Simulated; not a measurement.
# Where the states of liquid acetonitrile at 298 K lie

Liquid acetonitrile at 298 K. The cell, 108 atoms, is a snapshot of molecular dynamics with a classical force field. Computed with PBE (a plane-wave cutoff of 420 eV and the Γ point alone). The curves show what each element contributes.

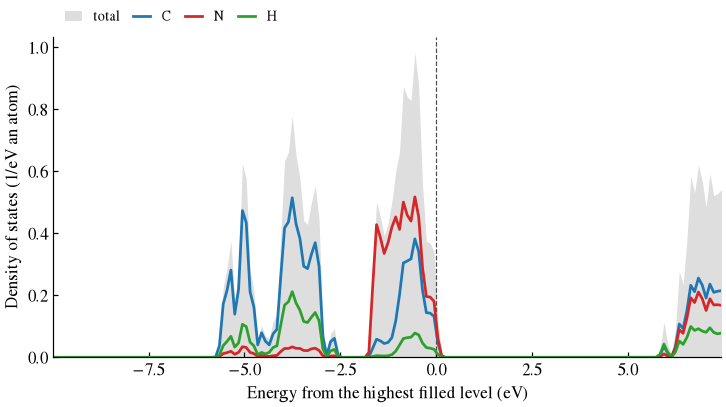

The gap between the highest filled and the lowest empty level is 6.0 eV. Only the Γ point was run; other k-points may narrow this a little. The uppermost 1.5 eV of filled states are mostly N p (about 55 %), then C p (30 %). Above the gap the curves fall short of the total, since atomic orbitals describe the empty states only in part. PBE as a rule gives too small a gap. This cell is one sample of the disorder; single levels at the edges of the gap, and with them its width, differ from sample to sample.

Run time: 15 s on 4 threads of Arm Neoverse V2, shared host (SCF and DOS, PBE+D3(BJ), H3C2N, 108 atoms, k-mesh 1×1×1, cutoff 420 eV).
